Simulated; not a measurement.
## Electronic structure of C2H9GeN in real space

The calculation's input:

```
crystal:
  periodic: [false, false, false]
  atoms:
    - {symbol: C, position_ang: [-0.406586, 1.915513, 1.618918]}
    - {symbol: C, position_ang: [-0.354057, -1.093322, 0.459923]}
    - {symbol: Ge, position_ang: [-0.015416, 0.810052, 0.044254]}
    - {symbol: "N", position_ang: [-1.042509, 1.503709, -1.352529]}
    - {symbol: H, position_ang: [-0.220321, 2.982720, 1.391438]}
    - {symbol: H, position_ang: [-1.467789, 1.798882, 1.917531]}
    - {symbol: H, position_ang: [0.228529, 1.614953, 2.475396]}
    - {symbol: H, position_ang: [1.463169, 0.983316, -0.412150]}
    - {symbol: H, position_ang: [-1.406008, -1.239256, 0.777895]}
    - {symbol: H, position_ang: [0.308488, -1.431987, 1.282279]}
    - {symbol: H, position_ang: [-0.163855, -1.731946, -0.425340]}
    - {symbol: H, position_ang: [-0.864023, 1.025836, -2.244673]}
    - {symbol: H, position_ang: [-2.050999, 1.420084, -1.171113]}
basis:
  gaussian:
    orbitals: def2-TZVPD
total_charge: 0
output: {forces: true, orbitals: {seedname: orbitals}}
hamiltonian:
  xc: {name: PBE0}
```

Run with:

```sh
dft run input.yaml --threads 2 --pin off --max-ram 4350MiB --events-out events.jsonl --progress --plain --runs-dir runs
```

Geometry: PBE-D3(BJ)/def2-SVP.

Method: isolated molecule in a Gaussian basis; Kohn-Sham density functional theory, functional PBE0.

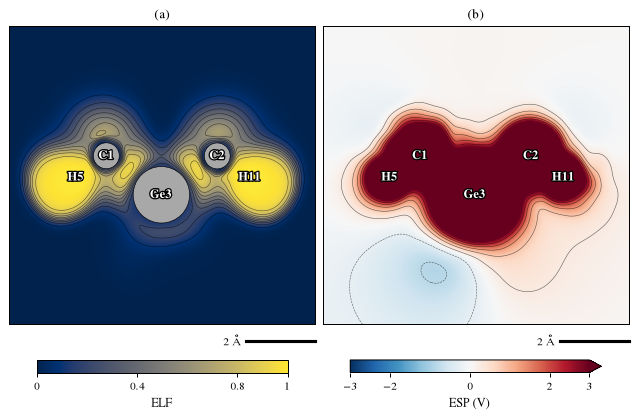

Figure 1. (a) ELF; (b) molecular electrostatic potential on the plane of atoms Ge3, C2 and H11. Grey discs cover the atomic cores in the ELF map.

**What does the map show?**

- Atoms in the plane: C, Ge and H.
- C–Ge (1.96 Å): the ELF peaks at about 0.95 in the valence shell of C, 0.7 Å from its nucleus, and is about 0.75 at the midpoint.
- C–H (1.11 Å): the ELF climbs to about 1 towards the hydrogen, as it does in any bond to H: an ordinary covalent bond to hydrogen.
- In this plane, outside the dense part of the molecule, the potential is most negative (−0.9 V) near N4, which lies off the plane.

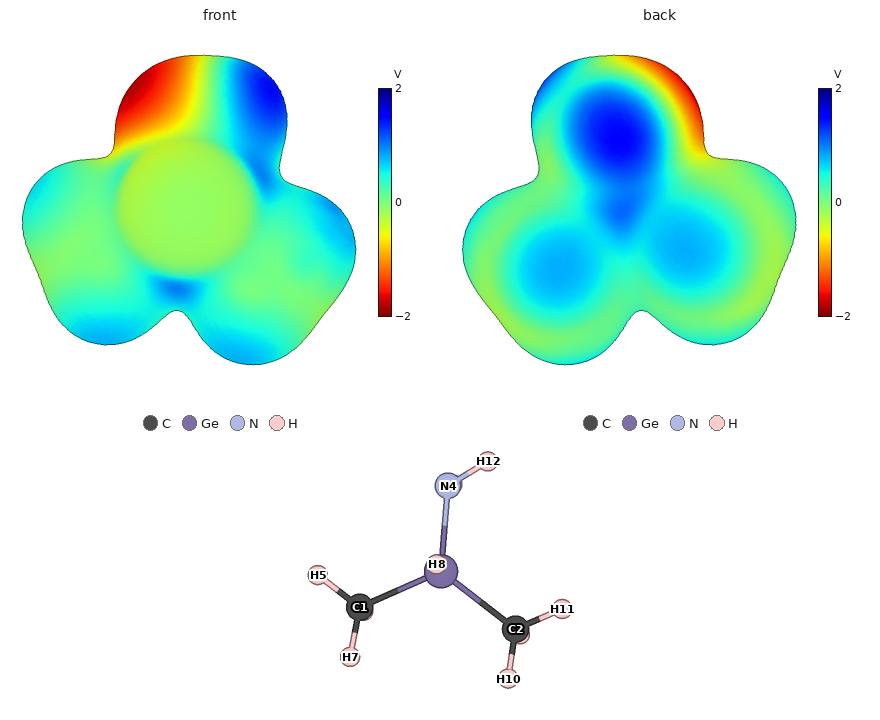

Figure 2. The molecular electrostatic potential painted on the density surface at 0.002 e/bohr³, seen from the front and from behind; red is negative and blue positive. The bare structure is drawn below in the same view.

**Describe the electrostatic potential map.**

The most negative region (about −1.8 V) lies over N4, the most positive (about +1.5 V) over H12 and H13. N4 is a likely acceptor of a hydrogen bond.

**What dipole moment does the calculation give?**

Its dipole moment is 1.40 D.

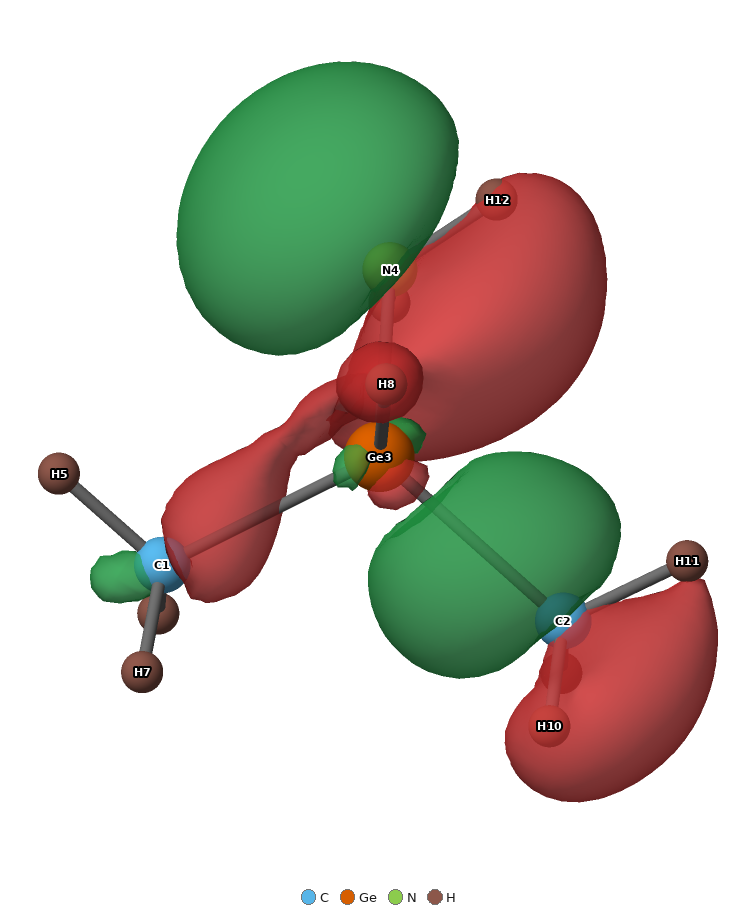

Figure 3. The HOMO at ±0.08 Å⁻³ᐟ² (green and red are the two phases), seen at a tilt.

**Describe this orbital and give its energy.**

It lies mainly on N4 (about 60 %), C2 (about 10 %) and Ge3 (about 10 %). Its energy is −7.09 eV.

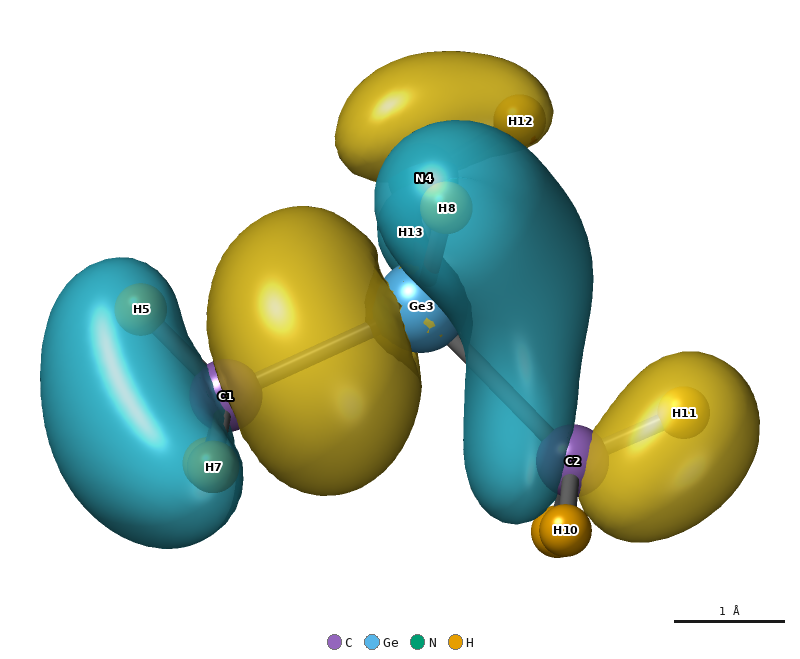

Figure 4. The HOMO−1 at ±0.08 Å⁻³ᐟ² (yellow and cyan are the two phases), seen at a tilt.

**What is the character of this orbital?**

It lies mainly on C1 (about 40 %), Ge3 (about 25 %), C2 (about 5 %) and N4 (about 5 %). Its energy is −8.53 eV.

The run behind this (13 atoms in its input) needed 8.1 s (wall time) on 2 threads of Arm Neoverse V2. The host was shared, and the program was a development build.
